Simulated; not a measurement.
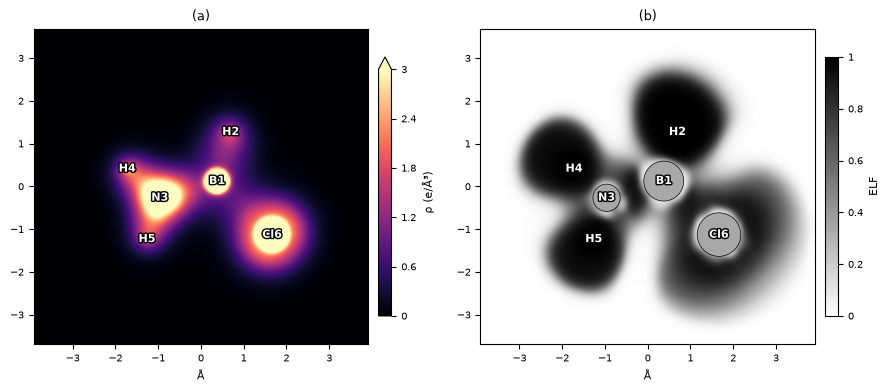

BClH3N···H2O. (a) total electron density; (b) electron localisation function on the plane of atoms B1, N3 and H4. Grey discs cover the atomic cores in the ELF map.

Not at a stationary point (largest force 0.7 eV/Å).

These are results of RKS PBE/def2-SVP, not measurements.

Input

```
crystal:
  periodic: [false, false, false]
  atoms:
    - { symbol: B, position_ang: [0.0, 0.0, 0.0] }
    - { symbol: H, position_ang: [0.0, 0.0, 1.54] }
    - { symbol: "N", position_ang: [1.3423, 0.0, -0.775] }
    - { symbol: H, position_ang: [1.8089, -0.9179, -1.0268] }
    - { symbol: H, position_ang: [1.7937, 0.9179, -1.0532] }
    - { symbol: Cl, position_ang: [-1.6108, 0.0, -0.93] }
    - { symbol: O, position_ang: [-0.2139, 1.6086, 0.5392] }
    - { symbol: H, position_ang: [-1.1525, 1.9139, 0.3252] }
    - { symbol: H, position_ang: [-0.1135, 0.8538, 1.537] }
basis:
  gaussian: { orbitals: def2-SVP }
hamiltonian:
  xc: pbe
relax:
  f_tol: 0.15
  max_steps: 25
  restrain:
    - { distance: [0, 6], at: 2.61, k: 30.0 }
    - { distance: [8, 1], at: 1.86, k: 30.0 }
    - { distance: [0, 1], at: 1.19, k: 30.0 }
    - { distance: [8, 6], at: 1.01, k: 30.0 }
output:
  orbitals: {}
```

Command:

```sh
dft run input.yaml --threads 2 --pin off --max-ram 3072MiB --backend cpu --events-out ev --progress --plain --runs-dir out
```

The fields are those of the run's last geometry, not of the input's.

> Interpret the plot.

Atoms in the plane: B, H, N and Cl. B–N (1.39 Å): the density is about 1.9 e/Å³ at the midpoint; the ELF peaks at about 0.95 between the atoms, as expected for a polar covalent bond. B–Cl (1.80 Å): ρ at the midpoint is about 1.2 e/Å³; the ELF peaks at about 0.90 between the atoms (a polar covalent bond). N–H (1.02 Å): the density is about 2.8 e/Å³ at the midpoint; the ELF climbs to about 1 towards the hydrogen, as it does in any bond to H: a covalent bond by its length. B–H (1.20 Å): ρ at the midpoint is about 1.2 e/Å³; the ELF climbs to about 1 towards the hydrogen (a covalent bond by its length). The ELF also peaks beside Cl6, away from the bonds: lone-pair regions.

Time and hardware: the PBE/def2-SVP relaxation behind this (9 atoms in its input) took 24 s of wall time on 2 threads of Arm Neoverse V1, with a peak memory of 0.14 GiB. The host was shared, and the program was a development build.
